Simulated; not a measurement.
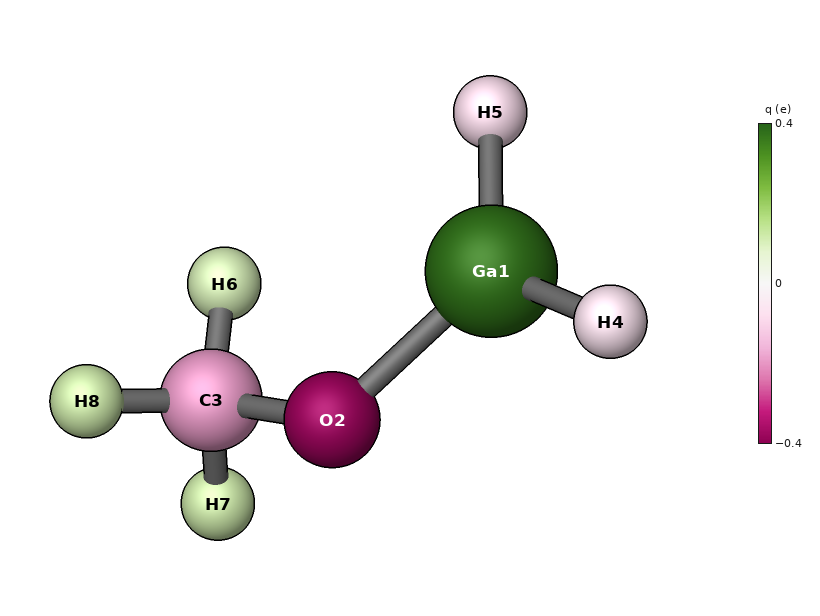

Atoms are coloured by their Mulliken charges. Computed geometry: PBE0-D4/def2-TZVP optimisation. Properties computed with RKS PBE0-D4/def2-TZVP.

List the Mulliken charges.

```csv
atom,value (e)
Ga1,0.38
O2,−0.38
C3,−0.19
H4,−0.06
H5,−0.08
H6,0.10
H7,0.12
H8,0.12
```

Mulliken values depend strongly on the basis set and can even reverse the polarity of a bond.

Cost: a run of the PBE0-D4/def2-TZVP relaxation behind this (8 atoms in its input) took 11 s of wall time on 8 threads of Arm Neoverse V2. The host was shared, so the time is rough. The program was a development build.
